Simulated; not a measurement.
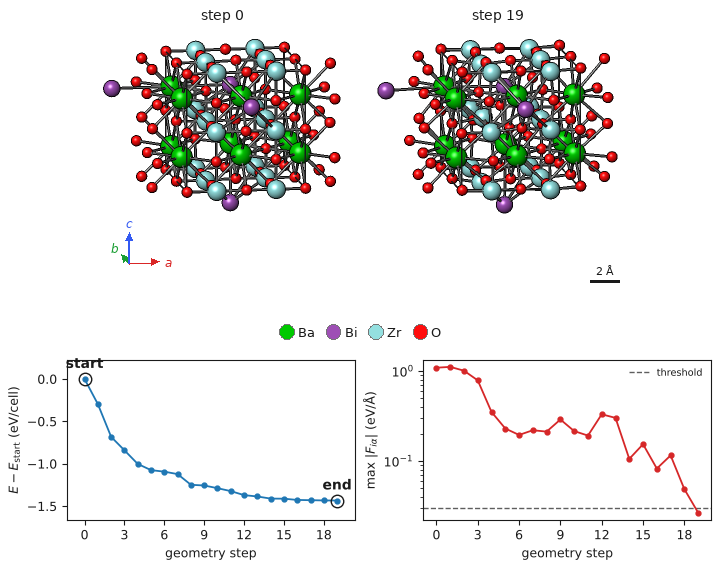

First and last geometry of a relaxation of a defect cell of composition Ba7BiZr8O23, with the history of the run. A ball-and-stick model of the cell of the calculation (origin shifted), seen slightly off an axis.

Method: DFT, PBEsol, PAW, plane waves.

The input:
```yaml
crystal:
  lattice:
    - [8.361961, 0.000000, 0.000000]
    - [0.000000, 8.361961, 0.000000]
    - [0.000000, 0.000000, 8.361961]
  atoms:
    - { symbol: Ba, position: [0.998761, 0.001813, 0.000736] }
    - { symbol: Ba, position: [0.998293, 0.996552, 0.496512] }
    - { symbol: Ba, position: [0.000606, 0.498992, 0.995444] }
    - { symbol: Ba, position: [0.002379, 0.504479, 0.500415] }
    - { symbol: Ba, position: [0.500608, 0.000947, 0.003036] }
    - { symbol: Ba, position: [0.502346, 0.000312, 0.498800] }
    - { symbol: Ba, position: [0.502426, 0.500207, 0.004894] }
    - { symbol: Bi, position: [0.498660, 0.499657, 0.501197], spin: 0.333 }
    - { symbol: Zr, position: [0.251954, 0.253038, 0.246720], spin: 0.333 }
    - { symbol: Zr, position: [0.244164, 0.246555, 0.747031], spin: 0.333 }
    - { symbol: Zr, position: [0.246537, 0.751717, 0.249400] }
    - { symbol: Zr, position: [0.252128, 0.752545, 0.749214] }
    - { symbol: Zr, position: [0.749159, 0.248397, 0.249561] }
    - { symbol: Zr, position: [0.753201, 0.250795, 0.750666] }
    - { symbol: Zr, position: [0.749839, 0.747800, 0.247075] }
    - { symbol: Zr, position: [0.751590, 0.745800, 0.749803] }
    - { symbol: O, position: [0.248306, 0.251077, 0.502418] }
    - { symbol: O, position: [0.245912, 0.747660, 0.000706] }
    - { symbol: O, position: [0.248038, 0.753426, 0.496906] }
    - { symbol: O, position: [0.754131, 0.247704, 0.998745] }
    - { symbol: O, position: [0.750893, 0.250883, 0.499121] }
    - { symbol: O, position: [0.752147, 0.755688, 0.001048] }
    - { symbol: O, position: [0.749677, 0.747055, 0.501168] }
    - { symbol: O, position: [0.998339, 0.248187, 0.255330] }
    - { symbol: O, position: [0.999449, 0.250355, 0.747840] }
    - { symbol: O, position: [0.999200, 0.752016, 0.250251] }
    - { symbol: O, position: [0.000564, 0.751732, 0.750079] }
    - { symbol: O, position: [0.497180, 0.250385, 0.251275] }
    - { symbol: O, position: [0.501583, 0.249280, 0.754073] }
    - { symbol: O, position: [0.497940, 0.750255, 0.249553] }
    - { symbol: O, position: [0.502612, 0.749883, 0.751571] }
    - { symbol: O, position: [0.250392, 0.001567, 0.250100] }
    - { symbol: O, position: [0.253738, 0.998873, 0.751342] }
    - { symbol: O, position: [0.250085, 0.497945, 0.250098] }
    - { symbol: O, position: [0.248806, 0.499276, 0.753681] }
    - { symbol: O, position: [0.751709, 0.998492, 0.249230] }
    - { symbol: O, position: [0.748064, 0.997541, 0.751177] }
    - { symbol: O, position: [0.752373, 0.504293, 0.250145] }
    - { symbol: O, position: [0.749743, 0.495423, 0.750028] }
  symmetry: { detect: false }
kpoints:
  mp_grid: { grid: [1, 1, 1], shift: [0.25, 0.25, 0.25] }
hamiltonian:
  xc: pbesol
magnetization:
  spin_polarized: true
scf:
  occupations: { method: fermi_dirac, width: 0.01 }
relax:
  f_tol: 0.03
  max_steps: 80
  escape_saddle: false
  adjacent_minimum: "off"
output:
  forces: true
  eigenvalues: true
  populations: true
```

Command:
```bash
dft run in.yaml --threads 7 --pin off --max-ram 13300MiB --runs-dir r --events-out ev --progress --plain
```

What do the curves and the structures tell?

It converged. The largest move is that of O28, 0.59 Å roughly along −c. Largest moves by element: O 0.59 Å, Zr 0.30 Å, Bi 0.16 Å, Ba 0.15 Å. The lattice vectors keep their values. Some distances before and after: Ba6–O28 2.943 → 3.512 Å, Bi8–O30 2.970 → 2.439 Å, Ba5–O30 2.940 → 3.417 Å, Bi8–Zr9 3.611 → 3.194 Å. Bond angles that change, for instance: Zr9–O28–Zr13 178.5° → 143.2°, Zr9–O17–Zr10 179.4° → 146.2°, O17–Zr9–O28 89.7° → 122.6°. Over 19 geometry steps the energy falls by 1.433 eV per cell of the calculation. The largest force component goes from 1.1 to 0.027 eV/Å. The program noted that the starting moments weren't kept. The run took 2.8 min on 7 threads of Arm Neoverse-V2, peak memory 1.8 GiB.

Limits of the set-up: the periodic images lie only 8.4 Å apart, so the values are limited by the cell's size.
